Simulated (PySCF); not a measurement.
**HgB (charge +1): density, localisation and related maps**

```xyz
2

Hg    0.0000    0.0000   -0.1225
B     0.0000    0.0000    2.2465
```

Core potentials replace the inner electrons of Hg.

These are results of PBE0/def2-SVP, non-relativistic Hamiltonian with scalar-relativistic core potentials where named, at a bond length of 2.369 Å in PySCF, not measurements.

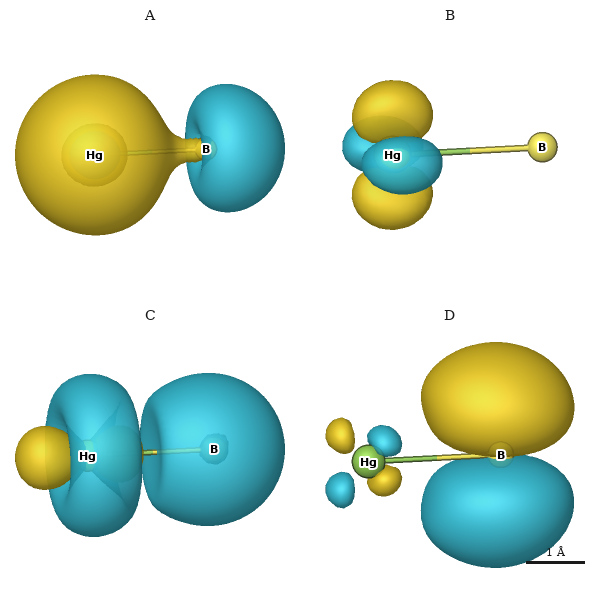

Figure 1. Four frontier orbitals, each drawn at the value that holds 80 % of its norm (yellow and cyan are the two phases), in no order; of a degenerate pair one member is drawn.

### Label each orbital by symmetry, say whether it is occupied, and order them by energy.

Orbital B: δ, occupied, −18.98 eV; almost wholly on Hg.
Orbital C: σ, occupied, −17.72 eV; shared between the atoms (Hg 55 %, B 45 %).
Orbital A: σ, occupied, −13.86 eV; shared between the atoms (Hg 55 %, B 45 %).
Orbital D: π, empty, −9.48 eV; mainly on B (90 %).

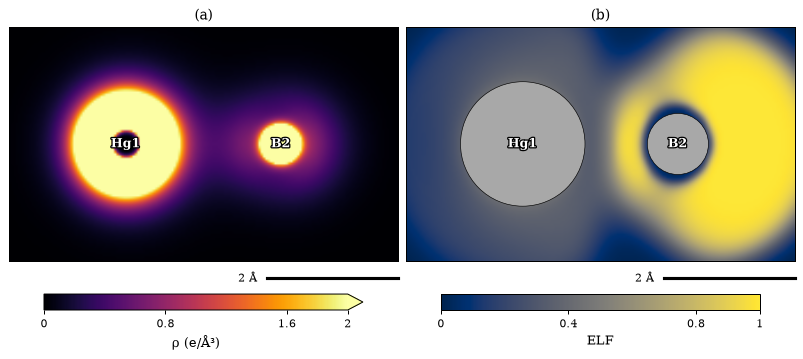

Figure 2. (a) electron density; (b) electron localisation function on a plane that holds the molecular axis. Grey discs cover the atomic cores in the ELF map.

### Interpret the plot.

- Atoms in the plane: Hg and B.
- Hg–B (2.37 Å): ρ at the midpoint is about 0.53 e/Å³, with its minimum of 0.46 e/Å³ about 1.4 Å from Hg; the ELF peaks at about 0.95 in the valence shell of B, 0.7 Å from its nucleus, and is about 0.40 at the midpoint.
- The ELF also peaks beside B2, away from the bonds: lone-pair regions.

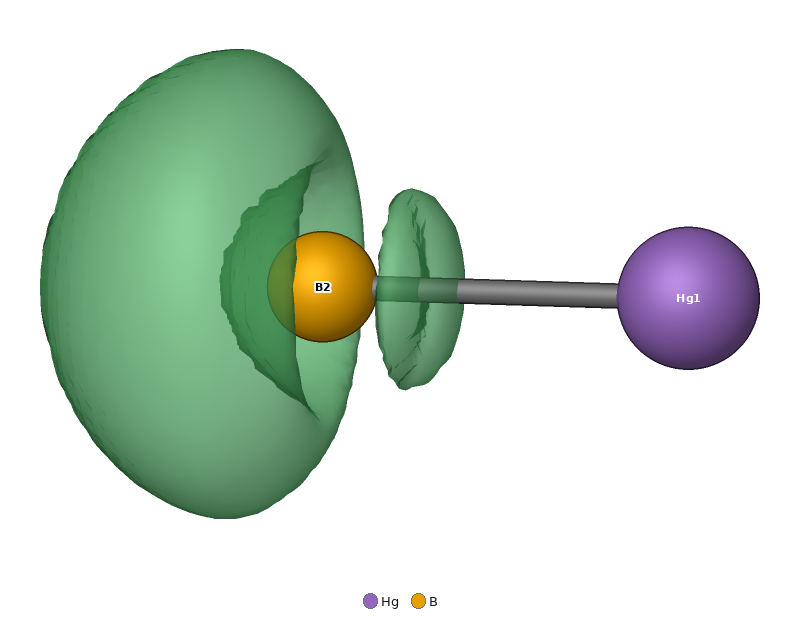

Figure 3. Isosurface of the electron localisation function at 0.85 (green), seen from one side. Core shells and regions of very low density are left out.

### Identify the bonds, lone pairs and shells in this picture.

The ELF exceeds this value in one lobe of the valence shell of B pointing towards Hg (polar bonds) and one lobe on B, pointing away from the bonds (lone pairs).
